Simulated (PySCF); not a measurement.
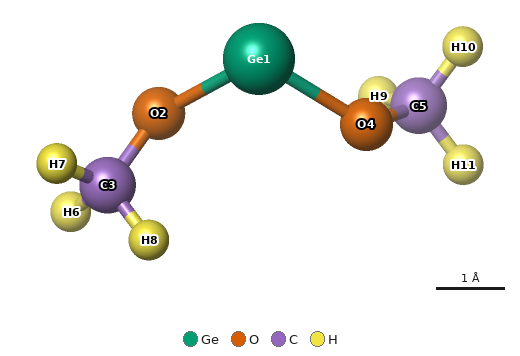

*The input geometry (ball-and-stick view, seen at a tilt; atoms are numbered from 1 in the order of the input). Sticks mark near contacts.*

Bond lengths as drawn: C–H 1.09 to 1.10 Å, C–O 1.38 Å and Ge–O 1.93 Å.

**EPR calculation of C2H6GeO2**

System: C2H6GeO2, multiplicity 3.
Method: UKS B3LYP, def2-TZVP-core on Ge, pcH-1 on C H O, non-relativistic, mean-field spin-orbit, GIAO (PySCF 2.14.0).

The input:
```
{"job": {"kind": "epr", "basis": "pcH-1"}, "charge": 0, "multiplicity": 3}
Ge     1.362989     0.510950     0.354041
O     -0.146375     1.551181    -0.234744
C     -1.109928     2.095131     0.586048
O      0.793587    -1.328923     0.408169
C      0.827752    -2.198524    -0.659629
H     -1.956324     2.356663    -0.064522
H     -0.766377     3.021560     1.062696
H     -1.467390     1.394634     1.347880
H      0.410903    -1.766688    -1.575252
H      1.840393    -2.574144    -0.851203
H      0.210769    -3.061841    -0.373484
```

The first line tells a small driver script what to run in PySCF; the rest is the geometry in Å.

Run on 1 CPU thread, shared host.

Run as:
```bash
OMP_NUM_THREADS=1 python <driver script> task.json out
```

The program's output:
```
UKS, coarse grid
  cycle   1  E = -2307.01387581  |g| = 1.49e+00
  cycle   2  E = -2305.72914225  |g| = 2.04e+00
  cycle   3  E = -2307.03125784  |g| = 7.58e-01
  cycle   4  E = -2307.26439838  |g| = 1.64e-01
  cycle   5  E = -2307.26957028  |g| = 7.18e-02
  cycle   6  E = -2307.27045800  |g| = 2.41e-02
  cycle   7  E = -2307.27058870  |g| = 1.76e-02
  cycle   8  E = -2307.27072112  |g| = 5.04e-03
  cycle   9  E = -2307.27074124  |g| = 1.54e-03
  cycle  10  E = -2307.27074135  |g| = 6.54e-04
UKS, final grid
  cycle   1  E = -2307.27075764  |g| = 5.78e-04
  cycle   2  E = -2307.27075736  |g| = 1.19e-03
  cycle   3  E = -2307.27075792  |g| = 1.57e-04
  cycle   4  E = -2307.27075794  |g| = 1.67e-04
  cycle   5  E = -2307.27075796  |g| = 1.17e-04
  cycle   6  E = -2307.27075798  |g| = 2.47e-05
  cycle   7  E = -2307.27075798  |g| = 1.10e-05
E = -2307.27075798 Eh   <S^2> = 2.0089 (exact 2.0000)
g shifts (ppm)      1          2          3
  rmc          -215       -215       -215
  gc             50         28        -13
  oz_so      -22621     -18258       9516
  total      -22785     -18446       9289
hyperfine (MHz)  atom isotope    a_iso     a_fc   dipolar eigenvalues
    0  73Ge    -162.41    -166.74    -39.34     11.53     27.81
    1   17O     -18.98     -18.30    -53.94     24.83     29.11
    2   13C       9.18       9.16     -1.93     -0.94      2.87
    3   17O     -18.91     -18.22    -54.09     24.98     29.11
    4   13C       9.14       9.12     -1.94     -0.96      2.90
    5    1H      39.03      39.04     -2.75     -1.14      3.89
    6    1H      14.88      14.87     -2.62     -1.75      4.37
    7    1H      -0.58      -0.59     -2.97     -0.85      3.82
    8    1H      -0.89      -0.91     -2.95     -0.84      3.79
    9    1H      16.06      16.05     -2.67     -1.72      4.39
   10    1H      38.34      38.36     -2.75     -1.13      3.88
zero-field splitting (cm-1)  D = 4.3516  E = 1.0569  (spin-spin -0.0822, spin-orbit 4.4335)
```

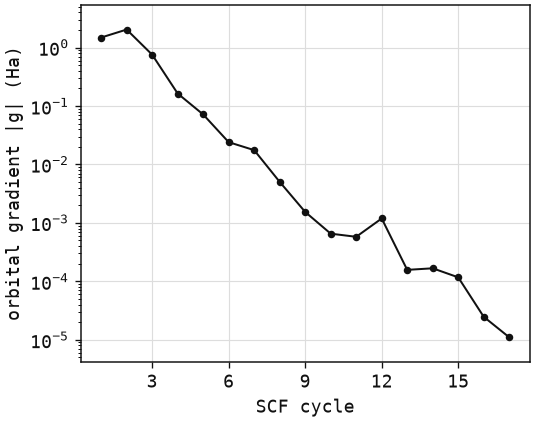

*Convergence of the self-consistent field: orbital gradient |g| against the SCF cycle.*

All cycles printed in the log are drawn one after another.

Summary:

- outcome: converged
- total energy: −2307.270758 hartree
- ⟨S²⟩: 2.009
- isotropic g: 1.9917
- wall time: 2.3 min
- peak memory: 0.93 GiB

Hardware used: one thread of Arm Neoverse V1. The machine was shared with other jobs.
